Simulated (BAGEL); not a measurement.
**CH4S2 (methyl hydrodisulfide), run twice**

Aim: the vertical excitations of CH4S2 (methyl hydrodisulfide) at CIS/ANO-RCC-VTZP (DKH2, density fitting with tzvpp-jkfit).

Program for the calculation: BAGEL 1.2.2.

**1. The system as given**

CH4S2: 7 atoms, total charge 0, spin state singlet. As SMILES, `CSS`. The coordinates come from a PBE0-D4/def2-TZVP relaxation.

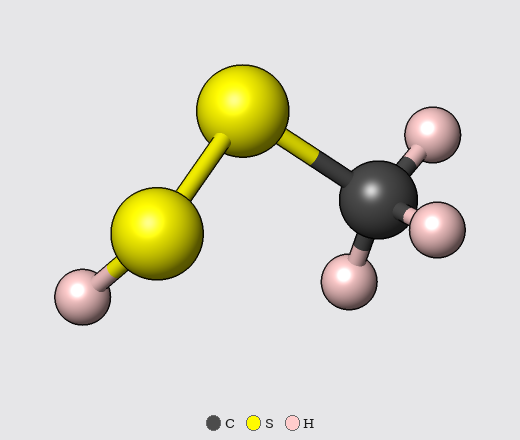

The structure, seen from a chosen angle (carbon dark grey, sulfur yellow, hydrogen pink).

**2. First attempt**

Contents of input.json:

```json
{ "bagel" : [

{
  "title" : "molecule",
  "basis" : "6-311g**",
  "df_basis" : "tzvpp-jkfit",
  "dkh" : "true",
  "geometry" : [
    { "atom" : "C", "xyz" : [    -1.43184548,     1.00344457,    -0.48093530 ] },
    { "atom" : "S", "xyz" : [     0.77611052,     0.59224017,     2.07983257 ] },
    { "atom" : "S", "xyz" : [     3.66398998,    -1.34567397,     0.43047961 ] },
    { "atom" : "H", "xyz" : [    -2.21192443,    -0.80426744,    -1.08489177 ] },
    { "atom" : "H", "xyz" : [    -0.53913886,     1.96399236,    -2.06754935 ] },
    { "atom" : "H", "xyz" : [    -2.95269707,     2.18490135,     0.26418371 ] },
    { "atom" : "H", "xyz" : [     2.81115658,    -3.72313841,     0.77214209 ] }
  ]
},

{
  "title" : "hf"
},

{
  "title" : "cis",
  "nstate" : 2
}

]}
```

Launch:

```
$ BAGEL_NUM_THREADS=1 BAGEL input.json > input.out
```

What it wrote:

```text
* using 1 threads per process

  ===============================================================
  ===============================================================

  ERROR: EXCEPTION RAISED:  6-311g** cannot be opened. Please see if the file is in <basis library>.
  You can also specify the full path to the basis file.
```

Run time: 0.26 s. Hardware: 1 thread of Intel Xeon Platinum 8259CL at 2.50GHz (Skylake/Cascade Lake), shared host.

**3. What went wrong**

The program refused the input.

The telling line is `ERROR: EXCEPTION RAISED:  6-311g** cannot be opened. Please see if the file is in <basis library>.`. Cause: the input names a basis that the program doesn't know.

**4. The mended input**

Contents of calc.json:

```json
{ "bagel": [

{
  "title": "molecule",
  "basis": "ano-rcc-vtzp.json",
  "df_basis": "tzvpp-jkfit",
  "dkh": true,
  "geometry": [
    { "atom": "C", "xyz": [    -1.43184548,     1.00344457,    -0.48093530 ] },
    { "atom": "S", "xyz": [     0.77611052,     0.59224017,     2.07983257 ] },
    { "atom": "S", "xyz": [     3.66398998,    -1.34567397,     0.43047961 ] },
    { "atom": "H", "xyz": [    -2.21192443,    -0.80426744,    -1.08489177 ] },
    { "atom": "H", "xyz": [    -0.53913886,     1.96399236,    -2.06754935 ] },
    { "atom": "H", "xyz": [    -2.95269707,     2.18490135,     0.26418371 ] },
    { "atom": "H", "xyz": [     2.81115658,    -3.72313841,     0.77214209 ] }
  ]
},

{
  "title": "hf"
},

{
  "title": "cis",
  "nstate": 2
}

]}
```

The basis set ANO-RCC-VTZP is read from a file made from the Basis Set Exchange's data (not shown).

Launch:

```
$ BAGEL_NUM_THREADS=1 BAGEL calc.json > calc.out
```

What it wrote:

```text
* using 1 threads per process

  ===============================================================
  ===============================================================

  *** Geometry ***

  { "atom" : "C", "xyz" : [     -1.431845,      1.003445,     -0.480935 ] },
  { "atom" : "S", "xyz" : [      0.776111,      0.592240,      2.079833 ] },
  { "atom" : "S", "xyz" : [      3.663990,     -1.345674,      0.430480 ] },
  { "atom" : "H", "xyz" : [     -2.211924,     -0.804267,     -1.084892 ] },
  { "atom" : "H", "xyz" : [     -0.539139,      1.963992,     -2.067549 ] },
  { "atom" : "H", "xyz" : [     -2.952697,      2.184901,      0.264184 ] },
  { "atom" : "H", "xyz" : [      2.811157,     -3.723138,      0.772142 ] },

  Number of auxiliary basis functions:      403

  Since a DF basis is specified, we compute 2- and 3-index integrals:
    o Being stored without compression. Storage requirement is 0.076 GB

  Number of basis functions:      154
  Number of electrons      :       42

    * METHOD: MOLECULE                             0.96

  *** RHF ***

  === Nuclear Repulsion ===
   150.1456126221

      * DIIS with orbital gradients will be used.

  === RHF iteration (ano-rcc-vtzp.json) ===
      0       -837.35663833          0.01245038           0.15
      1       -837.47036478          0.00565090           0.14
      2       -837.49440079          0.00108194           0.15
      3       -837.49642681          0.00026055           0.13
      4       -837.49656029          0.00007629           0.15
      5       -837.49657590          0.00002061           0.13
[... 6 lines of this table left out ...]
     12       -837.49657743          0.00000002           0.16
     13       -837.49657743          0.00000001           0.13
    * SCF iteration converged.

    * Permanent dipole moment:
           (    0.590609,     0.188383,     0.405183) a.u.

    * METHOD: HF                                   3.55

  === CIS iteration ===

        0     0     0.26752141     0.00097550      0.08
        0     1     0.28475778     0.00100935      0.00

        1     0     0.23916547     0.00137361      0.08
        1     1     0.25392470     0.00055917      0.00

[... 39 lines of this table left out ...]
       15 *   0     0.20322251     0.00000004      0.04
       15     1     0.21413521     0.00000094      0.00

    * CIS converged

    * Permanent dipole moment: Transition 0 -> 0
           (    0.151099,    -0.021692,    -0.096180) a.u.

    * Permanent dipole moment: Transition 0 -> 1
           (   -0.052801,     0.074061,     0.098284) a.u.

    * METHOD: CIS                                  1.51

  ===============================================================
```

Run time: 6.3 s. Hardware: 1 thread of Intel Xeon Platinum 8259CL at 2.50GHz (Skylake/Cascade Lake), shared host; peak memory 0.19 GiB.

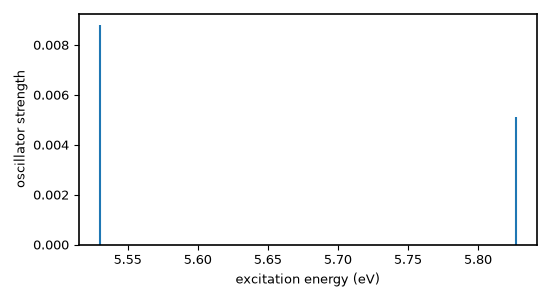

Vertical excitations as sticks.

The roots found:

```tsv
excited state	energy (eV)	strength
1	5.530	0.0088
2	5.827	0.0051
```

**5. Outcome**

Level: CIS/ANO-RCC-VTZP (DKH2, density fitting with tzvpp-jkfit).

| quantity | value |
| --- | --- |
| ground-state or mean-field energy | -837.49658 Eh |
| lowest excitation energy | 5.53 eV |
